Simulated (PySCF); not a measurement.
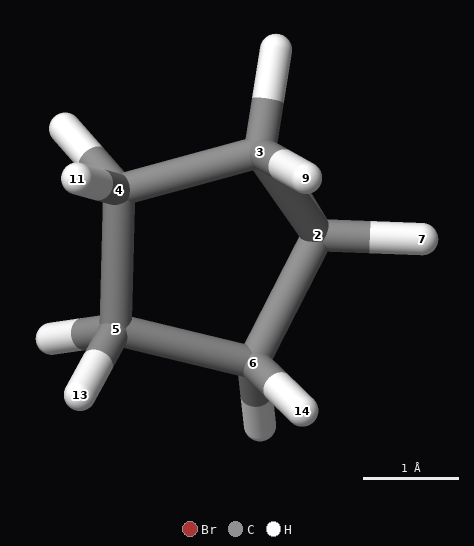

Figure 1. The structure as given in the input (stick view, seen at a tilt; atoms are numbered from 1 in the order of the input). Bond lengths as drawn: Br–C 1.97 Å, C–C 1.52 to 1.55 Å and C–H 1.10 Å.

**C₅H₉Br: NMR shielding calculation**

The run: NMR shielding calculation of C₅H₉Br (Bromocyclopentane), SMILES BrC1CCCC1. Method and program: PBE0/pcJ-1 Br:dyall-v2z GIAO NMR shielding, non-relativistic, Gaussian nuclei, gas phase (PySCF 2.14.0).

The geometry comes from this level: PBE0-D3(BJ)/def2-SVP. Figures and captions count atoms from 1; the log counts them from 0 in places.

Input file
```
{"job": {"kind": "hnmr", "xc": "PBE0", "basis": {"default": "pcJ-1", "Br": "dyall-v2z"}, "rel": "nr"}, "charge": 0, "multiplicity": 1}
Br     1.175740     1.974272     1.179917
C      0.752243     0.902295    -0.419099
C      1.130560    -0.551160    -0.191229
C     -0.004061    -1.106473     0.677621
C     -1.245718    -0.248414     0.337172
C     -0.752546     0.842998    -0.628615
H      1.304860     1.395509    -1.228140
H      2.132331    -0.679657     0.242237
H      1.135051    -1.041745    -1.180571
H      0.255229    -0.995827     1.740696
H     -0.166516    -2.179491     0.498070
H     -1.664337     0.203451     1.248099
H     -2.050680    -0.844238    -0.117937
H     -0.923145     0.540612    -1.676499
H     -1.244085     1.815430    -0.489846
```

The first line tells a small driver script what to run in PySCF; the rest is the geometry in Å.

Hardware: 1 CPU thread, shared host.

Run as:
```bash
OMP_NUM_THREADS=1 python <driver script> task.json out
```

What the program printed
```
non-relativistic SCF
coarse grid: 55480 points
cycle   1  E = -2769.5430065399  dE = -2.087e+01  |g| = 2.222e+00  |ddm| = 3.069e+00
cycle   2  E = -2769.5471095717  dE = -4.103e-03  |g| = 8.996e-01  |ddm| = 6.152e-01
cycle   3  E = -2769.5766052115  dE = -2.950e-02  |g| = 4.340e-01  |ddm| = 5.429e-01
cycle   4  E = -2769.5964222020  dE = -1.982e-02  |g| = 7.136e-02  |ddm| = 3.014e-01
cycle   5  E = -2769.5976384871  dE = -1.216e-03  |g| = 1.582e-02  |ddm| = 8.257e-02
cycle   6  E = -2769.5976894223  dE = -5.094e-05  |g| = 5.360e-03  |ddm| = 1.753e-02
cycle   7  E = -2769.5976958787  dE = -6.456e-06  |g| = 8.929e-04  |ddm| = 4.682e-03
final grid: 117464 points
cycle   8  E = -2769.5977192209  dE = -1.240e-08  |g| = 1.187e-03  |ddm| = 2.587e-03
cycle   9  E = -2769.5977190724  dE =  1.485e-07  |g| = 1.574e-03  |ddm| = 2.012e-03
cycle  10  E = -2769.5977193983  dE = -3.259e-07  |g| = 1.250e-04  |ddm| = 1.160e-03
cycle  11  E = -2769.5977194018  dE = -3.460e-09  |g| = 2.017e-05  |ddm| = 1.192e-04
converged SCF energy = -2769.5977194018
check of the scalar solution
cycle   1  E = -2769.5977194018  dE = -2.770e+03  |FDS-SDF| = 2.017e-05
cycle   2  E = -2769.5977194017  dE =  4.275e-11  |FDS-SDF| = 2.585e-05
converged, E = -2769.5977194017

Field gradients (au) and densities at the nuclei (bohr^-3)
atom        Vxx        Vyy        Vzz        centre      nuclear mean
  0 Br    -3.5516    -3.5876     7.1392      29275.517      29251.689
  1 C     -0.2035    -0.2433     0.4468        125.274        125.271
  2 C     -0.0136    -0.0626     0.0762        125.174        125.172
  3 C     -0.0061    -0.0762     0.0823        125.147        125.144
  4 C     -0.0073    -0.0758     0.0831        125.146        125.143
  5 C     -0.0112    -0.0680     0.0791        125.173        125.171
  6 H     -0.1347    -0.1483     0.2830          0.478          0.478
  7 H     -0.1394    -0.1442     0.2836          0.475          0.475
  8 H     -0.1350    -0.1413     0.2762          0.475          0.475
  9 H     -0.1368    -0.1443     0.2811          0.478          0.478
 10 H     -0.1397    -0.1453     0.2850          0.478          0.478
 11 H     -0.1374    -0.1452     0.2825          0.478          0.478
 12 H     -0.1393    -0.1452     0.2846          0.478          0.478
 13 H     -0.1351    -0.1418     0.2769          0.476          0.476
 14 H     -0.1395    -0.1448     0.2843          0.476          0.476

Core orbital energies (eV)
atom   shell        mean    spread
  0 Br 1s       -13147.729   0.000
  0 Br 2s        -1703.230   0.000
  0 Br 3s         -238.049   0.000
  0 Br 4s          -21.122   0.000
  0 Br 2p        -1533.688   0.098
  0 Br 3p         -178.282   0.331
  0 Br 3d          -71.804   0.362

Shielding tensors (ppm)
atom      isotropic    diamagn.    paramagn.     s11        s22        s33       span
  0 Br     2184.65     3123.67     -939.03    1476.07    2084.61    2993.26    1517.18
  1 C       117.57      243.92     -126.35      93.06     120.93     138.72      45.66
  2 C       143.53      244.62     -101.09     122.47     139.58     168.54      46.07
  3 C       160.89      243.44      -82.55     131.32     170.65     180.71      49.40
  4 C       161.69      243.18      -81.49     131.75     172.13     181.19      49.44
  5 C       143.86      244.39     -100.53     122.08     139.00     170.49      48.40
  6 H        27.09       29.64       -2.55      20.88      26.27      34.12      13.25
  7 H        29.43       29.19        0.24      24.67      27.70      35.93      11.26
  8 H        29.72       29.25        0.47      24.54      27.08      37.53      12.99
  9 H        29.22       28.47        0.75      25.40      26.82      35.44      10.05
 10 H        29.72       28.69        1.02      24.46      27.24      37.45      12.99
 11 H        29.32       28.39        0.93      25.65      26.36      35.94      10.29
 12 H        29.74       28.66        1.08      24.35      27.36      37.52      13.17
 13 H        29.63       29.20        0.43      24.21      27.20      37.47      13.27
 14 H        29.37       29.11        0.26      24.58      27.91      35.62      11.05
```

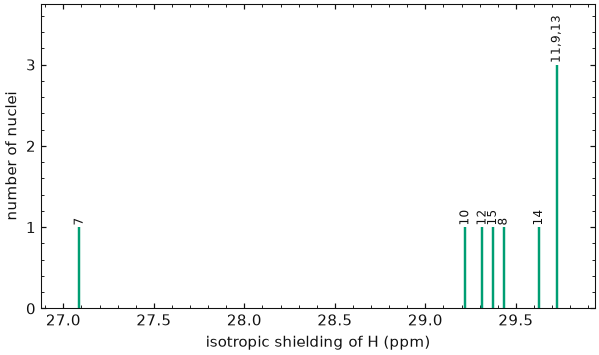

Figure 2. Isotropic shieldings of the hydrogen nuclei in this fixed geometry, labelled by atom number; shielding grows to the right, so chemical shift grows to the left. The least shielded is H7 (27.1 ppm), the most shielded H13 (29.7 ppm).

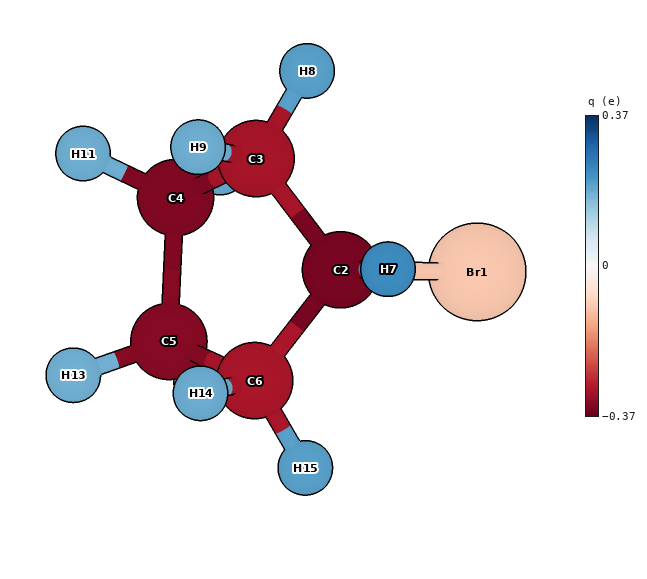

Figure 3. Mulliken charges, as the colour of each atom (ball-and-stick view, seen at a tilt; atoms are numbered from 1 in the order of the input). By element: Br −0.10, C −0.35 to −0.30 and H +0.18 to +0.23 e.

Summary

```csv
quantity,value
outcome,converged
total energy,−2769.597719 hartree
HOMO,−7.62 eV
LUMO,0.25 eV
dipole moment,2.15 D
"isotropic shielding, Br",2184.6 ppm
"isotropic shielding, C",117.6 to 161.7 ppm
"isotropic shielding, H",27.1 to 29.7 ppm
wall time,62 s
peak memory,1.4 GiB
```

Hardware used: one thread of Intel Xeon Platinum 8375C. The machine was shared with other jobs.
